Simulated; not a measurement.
## How much does S in Ni(111), 2x2 scatter?

How strong a scatterer is S in Ni(111), 2x2, and does relaxation matter?

Main program and level: unnamed code; plane-wave DFT, PBE, PAW files, collinear spin; ballistic transport by layer matching (Landauer), zero bias; PAW set soft_1.

## (1) The structure

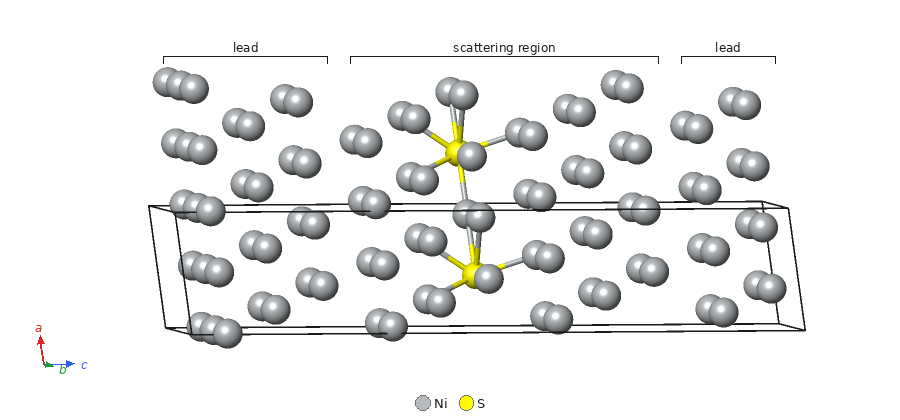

The cell as given, from the side, with the c axis across the page (nickel light grey, sulfur yellow). 2×1×1 cells are drawn. Bonds to atoms that aren't drawn are left out. Some periodic images of atoms are drawn too.

The cell holds 44 atoms: 43 Ni and 1 S. Cell: a = 4.984 Å, b = 4.984 Å, c = 22.427 Å, α = 86.8°, β = 93.2°, γ = 120.0°. It derives from Ni. Regions: lead, 24 atoms (24 Ni); scattering region, 20 atoms (19 Ni and 1 S). The structure is stacked along c, and the current runs across the ab planes.

## (2) Transmission at ideal sites

The defect sits in one plane of the supercell, all atoms on ideal sites; the layers about the cell's end are the lead. The mesh across the current, 12×12, is finer than the density's, because channels open and close sharply across the zone. Energies from -0.1 to 0.1 eV in steps of 0.05 eV are too few for the program's thermal sum, so it prints no conductance; for a metal the transmission near the Fermi level serves, at a fraction of the cost.

The input, input.yaml:

```yaml
crystal:
  lattice:
    - [4.9836885938, 0.0, 0.0]
    - [-2.4918442969, 4.3160009268, 0.0]
    - [-1.2459221485, 0.7193334878, 22.3804058349]
  atoms:
    - { symbol: Ni, position: [0.0075757576, 0.9924242424, 0.0454545455], spin: 1.0 }
    - { symbol: Ni, position: [0.0075757576, 0.4924242424, 0.0454545455], spin: 1.0 }
    - { symbol: Ni, position: [0.5075757576, 0.9924242424, 0.0454545455], spin: 1.0 }
    - { symbol: Ni, position: [0.5075757576, 0.4924242424, 0.0454545455], spin: 1.0 }
    - { symbol: Ni, position: [0.1893939394, 0.3106060606, 0.1363636364], spin: 1.0 }
    - { symbol: Ni, position: [0.1893939394, 0.8106060606, 0.1363636364], spin: 1.0 }
    - { symbol: Ni, position: [0.6893939394, 0.3106060606, 0.1363636364], spin: 1.0 }
    - { symbol: Ni, position: [0.6893939394, 0.8106060606, 0.1363636364], spin: 1.0 }
    - { symbol: Ni, position: [0.3712121212, 0.1287878788, 0.2272727273], spin: 1.0 }
    - { symbol: Ni, position: [0.3712121212, 0.6287878788, 0.2272727273], spin: 1.0 }
    - { symbol: Ni, position: [0.8712121212, 0.1287878788, 0.2272727273], spin: 1.0 }
    - { symbol: Ni, position: [0.8712121212, 0.6287878788, 0.2272727273], spin: 1.0 }
    - { symbol: Ni, position: [0.053030303, 0.946969697, 0.3181818182], spin: 1.0 }
    - { symbol: Ni, position: [0.053030303, 0.446969697, 0.3181818182], spin: 1.0 }
    - { symbol: Ni, position: [0.553030303, 0.946969697, 0.3181818182], spin: 1.0 }
    - { symbol: Ni, position: [0.553030303, 0.446969697, 0.3181818182], spin: 1.0 }
    - { symbol: Ni, position: [0.2348484848, 0.2651515152, 0.4090909091], spin: 1.0 }
    - { symbol: Ni, position: [0.2348484848, 0.7651515152, 0.4090909091], spin: 1.0 }
    - { symbol: Ni, position: [0.7348484848, 0.2651515152, 0.4090909091], spin: 1.0 }
    - { symbol: Ni, position: [0.7348484848, 0.7651515152, 0.4090909091], spin: 1.0 }
    - { symbol: S, position: [0.4166666667, 0.0833333333, 0.5] }
    - { symbol: Ni, position: [0.4166666667, 0.5833333333, 0.5], spin: 1.0 }
    - { symbol: Ni, position: [0.9166666667, 0.0833333333, 0.5], spin: 1.0 }
    - { symbol: Ni, position: [0.9166666667, 0.5833333333, 0.5], spin: 1.0 }
    - { symbol: Ni, position: [0.0984848485, 0.9015151515, 0.5909090909], spin: 1.0 }
    - { symbol: Ni, position: [0.0984848485, 0.4015151515, 0.5909090909], spin: 1.0 }
    - { symbol: Ni, position: [0.5984848485, 0.9015151515, 0.5909090909], spin: 1.0 }
    - { symbol: Ni, position: [0.5984848485, 0.4015151515, 0.5909090909], spin: 1.0 }
    - { symbol: Ni, position: [0.2803030303, 0.2196969697, 0.6818181818], spin: 1.0 }
    - { symbol: Ni, position: [0.2803030303, 0.7196969697, 0.6818181818], spin: 1.0 }
    - { symbol: Ni, position: [0.7803030303, 0.2196969697, 0.6818181818], spin: 1.0 }
    - { symbol: Ni, position: [0.7803030303, 0.7196969697, 0.6818181818], spin: 1.0 }
    - { symbol: Ni, position: [0.4621212121, 0.0378787879, 0.7727272727], spin: 1.0 }
    - { symbol: Ni, position: [0.4621212121, 0.5378787879, 0.7727272727], spin: 1.0 }
    - { symbol: Ni, position: [0.9621212121, 0.0378787879, 0.7727272727], spin: 1.0 }
    - { symbol: Ni, position: [0.9621212121, 0.5378787879, 0.7727272727], spin: 1.0 }
    - { symbol: Ni, position: [0.1439393939, 0.8560606061, 0.8636363636], spin: 1.0 }
    - { symbol: Ni, position: [0.1439393939, 0.3560606061, 0.8636363636], spin: 1.0 }
    - { symbol: Ni, position: [0.6439393939, 0.8560606061, 0.8636363636], spin: 1.0 }
    - { symbol: Ni, position: [0.6439393939, 0.3560606061, 0.8636363636], spin: 1.0 }
    - { symbol: Ni, position: [0.3257575758, 0.1742424242, 0.9545454545], spin: 1.0 }
    - { symbol: Ni, position: [0.3257575758, 0.6742424242, 0.9545454545], spin: 1.0 }
    - { symbol: Ni, position: [0.8257575758, 0.1742424242, 0.9545454545], spin: 1.0 }
    - { symbol: Ni, position: [0.8257575758, 0.6742424242, 0.9545454545], spin: 1.0 }
magnetization:
  spin_polarized: true
kpoints:
  mp_grid: { grid: [5, 5, 1] }
hamiltonian:
  xc: pbe
  pseudopotentials: { kind: paw, paw: { folder: soft_1 } }
scf:
  occupations: { method: fermi_dirac, width: 0.1 }
output:
  transmission: { leads: [[0, 4]], kmesh: [12, 12], e_range: [-0.1, 0.1], de: 0.05 }
  write_potential: true
  write_density: true
  volumetric_format: npy
  elf: true
```

Run with:

```console
> dft run input.yaml --threads 4 --pin off --max-ram 15360MiB --backend cpu --events-out ev --progress --plain --runs-dir out
```

Numbers of over 12 decimals in the logs are rounded to 6 here.

The program printed:

```text
Engine: dft, aarch64-unknown-linux-gnu
Pseudopotentials: kind: paw
Pseudopotential: Ni, paw, valence charge 18, recommended cutoff 420 eV (normal), soft_1/Ni.paw
Pseudopotential: S, paw, valence charge 6, recommended cutoff 420 eV (normal), soft_1/S.paw
Functional definition: PBE
  parameter kappa = 0.804
  parameter beta = 0.066725
  exchange = pbe_x(kappa = kappa, mu = beta*pi^2/3)
  correlation = pbe_c(beta = beta)
Crystal: 44 atoms, lattice volume = 481.394 Å³
Basis set: ecut = 420 eV, 9399 PW (Γ)
Bands: 494, of which v1, the nominal top of the filled ones, is band 390 counted from 1 (389 counted from 0)
Symmetry: 4 space group operations
Space group: C2/m (ITA 12), of the structure as read, at distance tolerance 7.8e-5 Å
Magnetic group: BNS 12.58 (UNI 65), of the structure as read, at distance tolerance 7.8e-5 Å
k-points: 9 of 25
Non-local potential: Ni, projectors of the file, l = 0: 3, l = 1: 2, l = 2: 3, l = 3: 1
Non-local potential: S, projectors of the file, l = 0: 2, l = 1: 2, l = 2: 1
PAW form: soft (Blöchl's): semilocal exchange-correlation on the pseudo side does not see the compensation charge
PAW one-centre angular grid: Ni, 590 points (default); XC on 64 Gauss nodes
PAW one-centre angular grid: S, 110 points (default); XC on 64 Gauss nodes
Initial density: superposition of atomic densities (chi_scale 0.1, normalization cell, long waves 86 % of neutral atoms (reshape's long-wave potential 1.86 eV rms, cloud 2.29 Å wide))
Starting moments: Σ|m| = 43 μB on 43 of 44 sites
Initial wavefunctions: pseudopotential atomic-orbital guess
Functional: x = pbe(κ = 0.804, μ = 0.219515), c = pbe(β = 0.066725)
SCF iter   1: F=—  HF=-251979.241917 eV  |F-HF|=—  |Δ(HF+E_count)|=         —  Δρ=4.82e-2 (↑4.82e-2 ↓3.78e-2)  dr2=1.44e2  dr2_m=1.54e0  M=32.616 μB ∫|m|=34.836 μB  β_m=0.30  ethr=3.10e-3  ⟨swp⟩=4.9  Hψ=29716  notcnv=0  defer=240
Mixer restart at iter 1: flushing history
preconditioner: auto → Kerker (q_TF=auto, 2.957 Å⁻¹)  [metal: Δε(μ)=0.005 eV  Ē_g=8.732 eV  σ=0.100 eV  W_gap=0.01  n_scr=226 (ndim 8)  ℏωp=35.3 eV  f_vac=0.000  D(μ)=71.13/eV (n_scr^D=1090)]
spin=Collinear: Kerker preconditioning applied to the charge; magnetization (m = ρ↑ − ρ↓) channel mixes plain (no charge-response kernel on spin).
SCF iter   2: F=—  HF=-251982.583525 eV  |F-HF|=—  |Δ(HF+E_count)|=    3.34e0  Δρ=2.41e-2 (↑1.95e-2 ↓2.41e-2)  dr2=8.76e1  dr2_m=1.23e0  M=30.833 μB ∫|m|=33.363 μB  β_m=0.37  ethr=3.10e-3  ⟨swp⟩=2.0  Hψ=10586  notcnv=0  defer=1123
SCF iter   3: F=—  HF=-252001.165904 eV  |F-HF|=—  |Δ(HF+E_count)|=    1.86e1  Δρ=1.93e-2 (↑1.05e-2 ↓1.93e-2)  dr2=5.23e1  dr2_m=6.35e-1  M=29.160 μB ∫|m|=32.142 μB  β_m=0.33  ethr=3.10e-3  ⟨swp⟩=2.1  Hψ=9265  notcnv=0  defer=1125
[...]
transmission: 254 of 2494 steps passed
transmission: 502 of 2494 steps passed
[...]
transmission: 2494 of 2494 steps passed
SCF converged after 22 iterations
Magnetization: 27.3119 μB (403.6559 up, 376.3441 down)
Absolute magnetization: 30.9019 μB (∫|ρ↑−ρ↓|, with the PAW one-centre terms)
Spin contamination: 0.3048 ħ² per cell (⟨S²⟩ above its minimum at these occupations)
Per-site moments (μB) at R_I (Å): [(0.700961, 1.027886), (0.700554, 1.027886), (0.702461, 1.027886), (0.700961, 1.027886), (0.701263, 1.027886), (0.701852, 1.027886), (0.701852, 1.027886), (0.699495, 1.027886), (0.697244, 1.027886), (0.703891, 1.027886), (0.703891, 1.027886), (0.704374, 1.027886), (0.699797, 1.027886), (0.661366, 1.027886), (0.698245, 1.027886), (0.699797, 1.027886), (0.594441, 1.027886), (0.593538,  [...]
Free energy (F): -252010.891910 eV
Harris-Foulkes:  -252010.891910 eV  (|F-HF|=6.66e-9)
Internal energy: -252008.627051 eV  (E = F + TS)
E sigma→0 (E₀):  -252009.759481 eV
Entropy (-TS):   -2.264859 eV (-51.474 meV/atom)
Fermi energy:    17.816945 eV
--- Per-component energies (eV) ---
  E_band       = -12440.574375
  E_kinetic    = 14692.802430
  E_local      = -121309.012634  (includes V_loc(G=0)·N_el)
  E_nonlocal   = -5013.624529
  E_hartree    = 65636.552044
  E_xc         = -4940.464105
  E_vxc        = -6342.597952  (∫ρ·V_xc dr)
  E_paw        = -71835.171828  (= ΣΔE_a)
  E_vpaw       = -25741.290004  (= ΣTr[D̂ρ^β])
  E_aug_tail   = 0.047546  (compensation charges beyond the density's cutoff)
  E_ewald      = -129239.755976
  E_smearing   = -2.264859  (= −TS)
  E_closure    = 0.000000  (closes the sum)
  Σ components = -252010.891910   (vs F -252010.891910, Δ=0.00e0)
--- Band table (eV; the first three rows and the last of 18) ---
  k-point 0 ↑: bands = [... 386 lower, 17.2606, 17.2685, 17.2732, 17.2755, 17.2770, 17.2962, 17.2964, 17.2996, ... 100 higher]
  k-point 1 ↑: bands = [... 386 lower, 17.2059, 17.2094, 17.2212, 17.2217, 17.2366, 17.2635, 17.2652, 17.2880, ... 100 higher]
  k-point 2 ↑: bands = [... 386 lower, 17.1824, 17.1983, 17.2076, 17.2091, 17.2222, 17.2370, 17.2408, 17.2603, ... 100 higher]
  k-point 8 ↓: bands = [... 386 lower, 17.9826, 17.9854, 18.0012, 18.0028, 18.0147, 18.0337, 18.0556, 18.0604, ... 100 higher]
--- Transmission ---
  basis      : 199 plane waves across, 29 finite elements along
  points     : 43, standing for a mesh of 12 x 12
  energies   : 5 from -0.100000 to 0.100000 eV about the Fermi level, 0.050000 eV apart; the leads are filled to 0.000000 eV, and channels, transmission and decay are at 0.000000 eV
  crystal 0  : Ni4, at the sites [0, 4], period 2.0346 Å, over 20.35 Å; its Hamiltonian steps by up to 1.3 meV
    offset         : up to 0.0000 Å between an atom of the period and one for which it stands
    channels       : 2.604167e0 up, 7.013889e0 down
    conductance    : none, the energies end too early or step too widely for 300 K: set another output.transmission.e_range or a lower de, or, where they end at an eighth of basis.ecutwfc, a higher one
  junction   : crystal 0 to crystal 0, 0.69 to 21.04 Å
    transmission   : 1.497293e0 up, 4.130570e0 down
    conductance    : none, the energies end too early or step too widely for 300 K: set another output.transmission.e_range or a lower de, or, where they end at an eighth of basis.ecutwfc, a higher one
```

The job ended after 14 min (4 threads of Arm Neoverse V1, shared host; peak memory 6.1 GiB; 53 min of CPU time).

In the SCF lines HF is the Harris–Foulkes energy and dr2 the Hartree energy of the density residual, in eV; the loop may stop once dr2 is under the threshold and the program's other checks hold. Hψ counts applications of the Hamiltonian.

Numbers from this step:

- free energy: -252010.8919 eV
- energy at zero smearing: -252009.7595 eV
- Fermi energy: 17.82 eV
- magnetization: 27.31 μB
- absolute magnetization: 30.90 μB
- cell area: 21.51 Å²
- transmission, spin up: 1.497
- transmission, spin down: 4.131
- open channels, spin up: 2.604
- open channels, spin down: 7.014
- step of the lead's potential: 1.3 meV

Per spin. The transmission, zone mean by energy, zero at the Fermi level:

| energy (eV) | T up | T down |
| --- | --- | --- |
| -0.1000 | 1.50 | 3.82 |
| -0.0500 | 1.51 | 3.88 |
| 0.0000 | 1.50 | 4.13 |
| 0.0500 | 1.49 | 4.19 |
| 0.1000 | 1.49 | 4.34 |

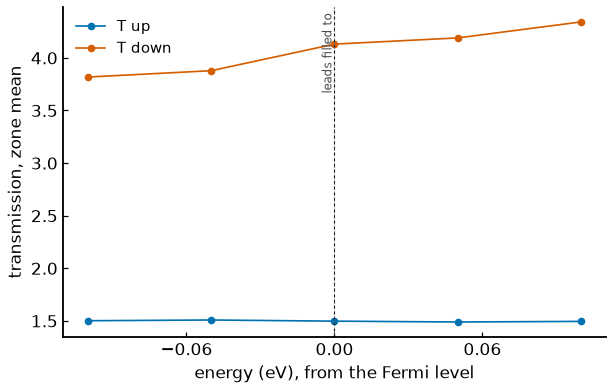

Transmission, zone mean against energy.

Per spin. Open channels, zone mean against energy, zero at the Fermi level:

| energy (eV) | lead up | lead down |
| --- | --- | --- |
| -0.1000 | 2.44 | 6.53 |
| -0.0500 | 2.52 | 6.51 |
| 0.0000 | 2.60 | 7.01 |
| 0.0500 | 2.60 | 6.82 |
| 0.1000 | 2.69 | 7.16 |

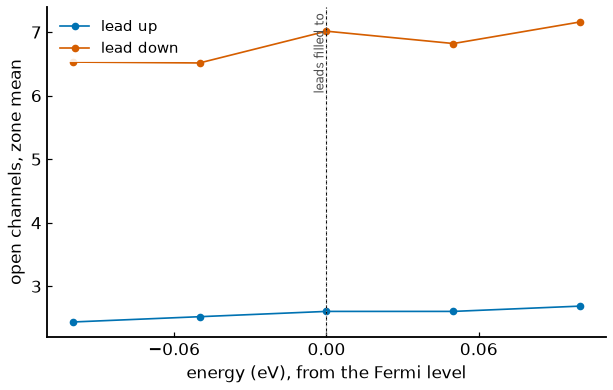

Open channels, zone mean against energy.

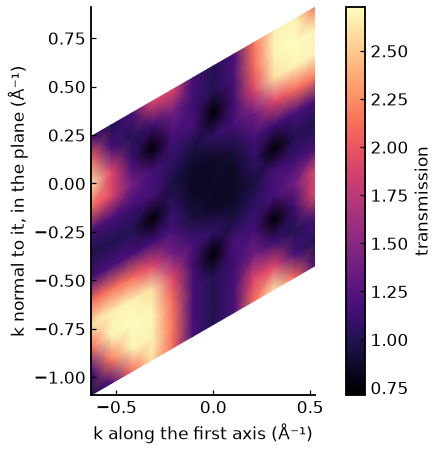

Transmission over k1 and k2. At 0.0000 eV from the Fermi level, spin up.

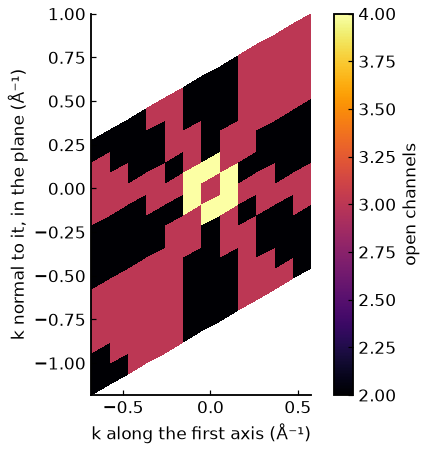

Open channels over k1 and k2. At 0.0000 eV from the Fermi level, spin up.

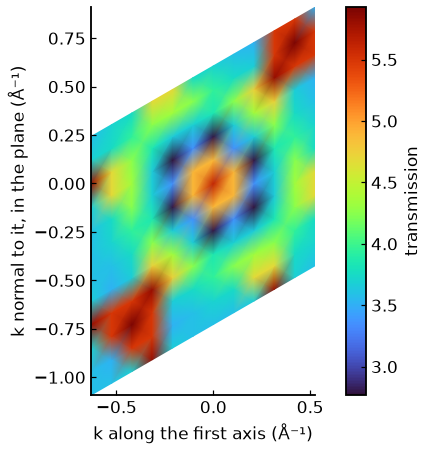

Transmission over k1 and k2. At 0.0000 eV from the Fermi level, spin down.

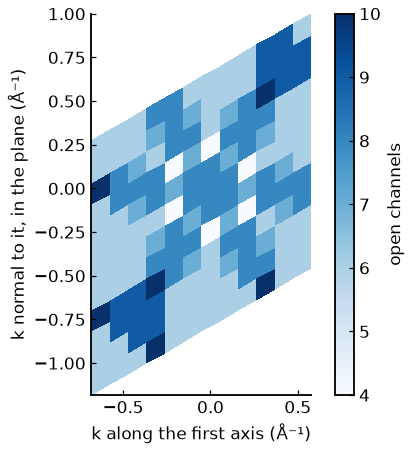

Open channels over k1 and k2. At 0.0000 eV from the Fermi level, spin down.

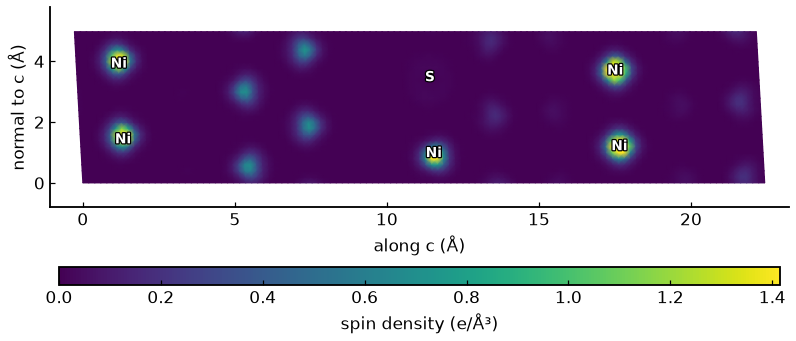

Spin density in the ca plane at fractional y = 0.038, with atoms of Ni and S within 0.2 Å of it. The map starts off the cell's origin, so that atoms lie inside it.

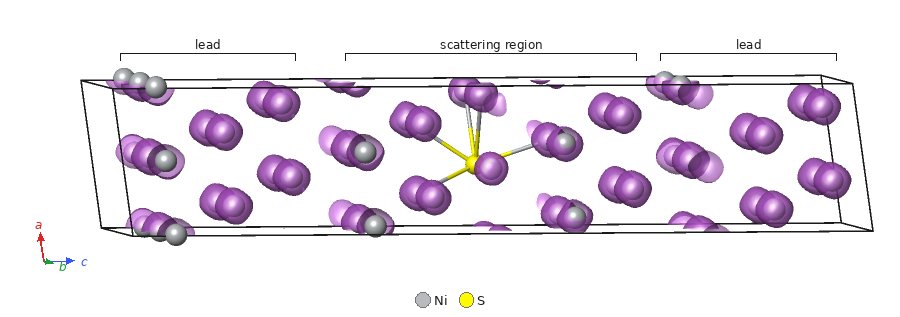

Surface of spin density = 0.24 e/Å³, which holds about 70 % of the integral of its size. Bonds to atoms that aren't drawn are left out.

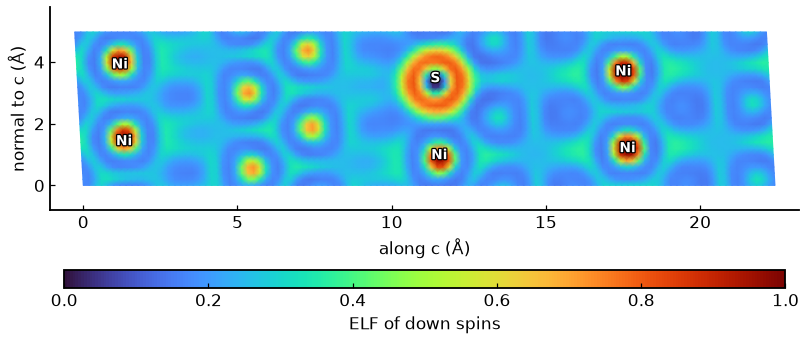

ELF of down spins in the ca plane at fractional y = 0.038, with atoms of Ni and S within 0.2 Å of it. It is the smooth field of the valence electrons, not physical close to the nuclei. The map starts off the cell's origin, so that atoms lie inside it.

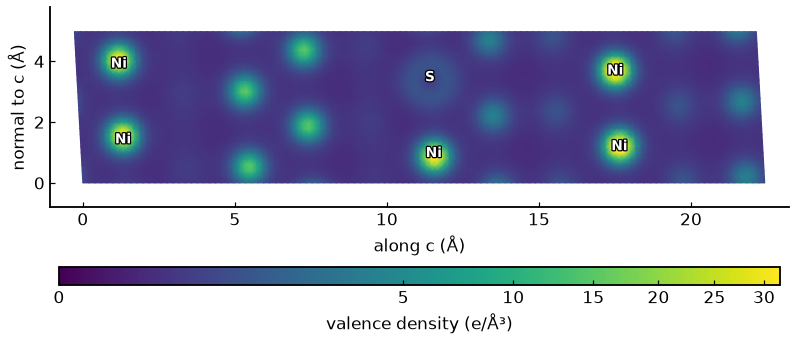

Valence density in the ca plane at fractional y = 0.038, with atoms of Ni and S within 0.2 Å of it. It is the smooth field of the valence electrons, not physical close to the nuclei. The map starts off the cell's origin, so that atoms lie inside it. The colour scale is stretched toward low values.

Nearest the Fermi level spin up passes 1.50 of 2.60 channels of the lower lead and spin down 4.13 of 7.01.

## (3) Resistance at ideal sites

This step: plane-wave DFT, PBE, PAW files, collinear spin; ballistic transport by layer matching (Landauer), zero bias; area resistance of the defect plane and resistivity an atomic per cent; PAW set soft_1.

This step gave:

```yaml
area_resistance: 0.4043 fΩ m²
t_over_the_leads_mean_channel_count: 0.5946
spin_asymmetry_gamma: -0.4786 (R down - R up) / (R down + R up)
resistivity_per_at_scaled_from_this_dense_plane_with_the_factor_3_over_4_for_isotropic_scattering: 5.962 µΩ cm
```

Averaged over the energies near the Fermi level, 59.5 % of the channels pass, which makes 0.404 fΩ m².

By hand, with means over the energies near the Fermi level: RA per spin = A (h/e²)(1/T − ½[1/N₁ + 1/N₂]); spin up: 21.51×10⁻²⁰ m² × 25 813 Ω × (1/1.498 − ½[1/2.576 + 1/2.576]) = 1.55 fΩ m²; spin down: 21.51×10⁻²⁰ m² × 25 813 Ω × (1/4.066 − ½[1/6.782 + 1/6.782]) = 0.547 fΩ m². The spins conduct in parallel, so 1/RA = 1/1.55 + 1/0.547 and RA = 0.404 fΩ m²; γ = (0.547 − 1.55)/(0.547 + 1.55) = -0.48.

## (4) Outcome

| Item | Value |
| --- | --- |
| share of channels that pass, rigid | 0.595 |
| area resistance, rigid | 0.404 fΩ m² |
| resistivity per at.% from the area resistance, times 3/4, rigid | 5.96 µΩ cm |

The plane of defects adds 0.40 fΩ m². Scaled to one atomic per cent that is 7.9 µΩ cm as it stands and 6.0 with the factor 3/4 for isotropic scattering on a spherical Fermi surface; with the reflection in place of the resistance taken as linear in the density it would be 3.5. These are rough estimates of the dilute value, not bounds. One S in each 2x2 cell reflects 41 % of the lead's channels. The defect scatters spin up more strongly (asymmetry -0.48). The defects form a dense periodic sheet that scatters coherently, unlike a dilute random alloy. T and N are means over the solved energies nearest the Fermi level. One magnetic start was tried, and the two spins conduct in parallel without mixing.

[Logs are printed without paths, hosts, clocks, repeated set-up lines and the standing remarks that a program may print on its own settings, such as how far it seeks lower states.]

[Hosts, paths, dates, database ids (printed as entryN), source tags and the programs' standing remarks are cut or masked in the printed files.]
